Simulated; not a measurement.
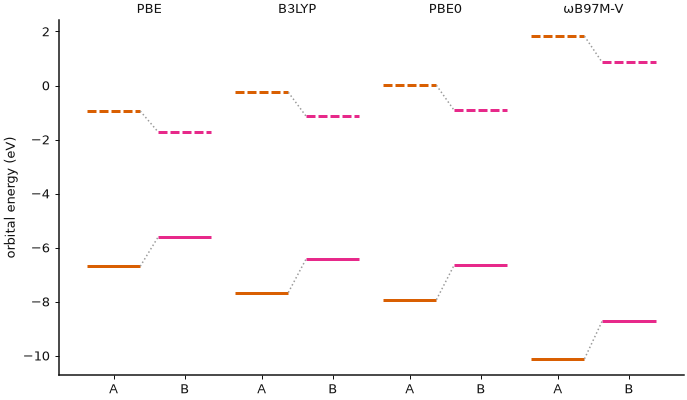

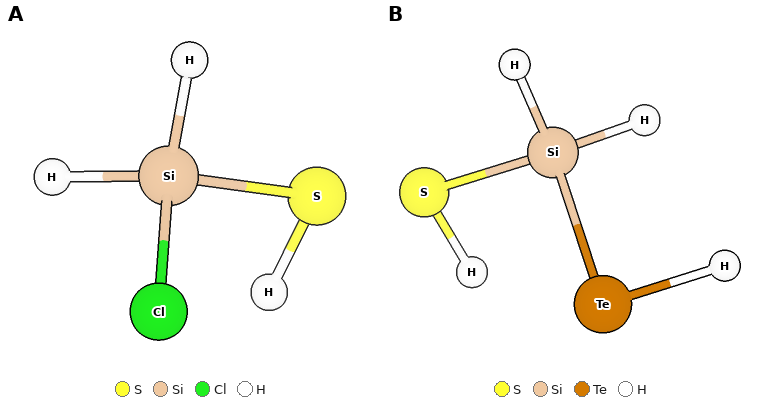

One change: A, SiH₃SCl (SMILES S[SiH2]Cl), becomes B, SiH₄TeS (SMILES S[SiH2][TeH]). Cl on Si is replaced by TeH. HOMO (solid) and LUMO (dashed) computed in def2-TZVPP at PBE0-D4/def2-TZVP geometries, both minima by their frequencies, gas phase. Empty levels above zero depend strongly on the basis.

> What does the change do to HOMO and LUMO?

PBE: the HOMO rises by 1.08 eV, the LUMO falls by 0.77 eV, and the separation goes from 5.75 to 3.90 eV. B3LYP: the HOMO rises by 1.24 eV, the LUMO falls by 0.88 eV, and the separation goes from 7.41 to 5.28 eV. PBE0: the HOMO rises by 1.28 eV, the LUMO falls by 0.93 eV, and the separation goes from 7.94 to 5.73 eV. ωB97M-V: the HOMO rises by 1.40 eV, the LUMO falls by 0.97 eV, and the separation goes from 11.94 to 9.57 eV.

> Do the functionals agree on the effect?

They agree on the direction for both levels; the HOMO shift lies between 1.08 and 1.40 eV and the LUMO shift between −0.97 and −0.77 eV, while the separations themselves differ by up to 6.2 eV between functionals.

Note: core potentials past krypton; spin-orbit coupling is left out, and with Te it can shift these values.
